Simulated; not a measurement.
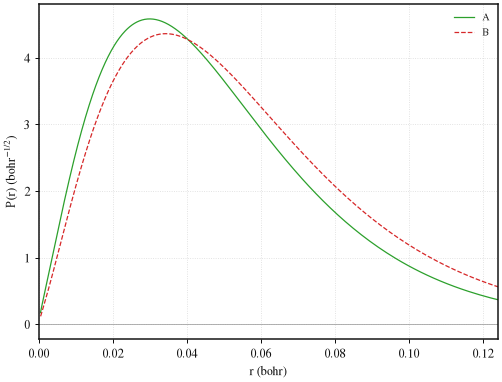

Two nuclei with the same 13 electrons, [Ne] 3s2 3p1 (open shells shared over both j by 2j + 1), were computed: Fm⁸⁷⁺; Np⁸⁰⁺. The calculation used the in-house radial solver at this level: Dirac Kohn-Sham, BLYP, spin-unpolarised, spherical densities, finite nucleus.

The plot shows P(r) = r R(r) of the 2p1/2 orbital in both runs (large components where relativistic).

Which curve belongs to which run?

A is Fm⁸⁷⁺ (⟨r⟩ = 0.0390 bohr, eigenvalue −35.42 keV); B is Np⁸⁰⁺ (⟨r⟩ = 0.0444 bohr, eigenvalue −29.17 keV). The larger nuclear charge pulls the orbital in.

Cost: two timed runs behind this needed 0.09 s of wall time each, on one thread (processor not recorded).
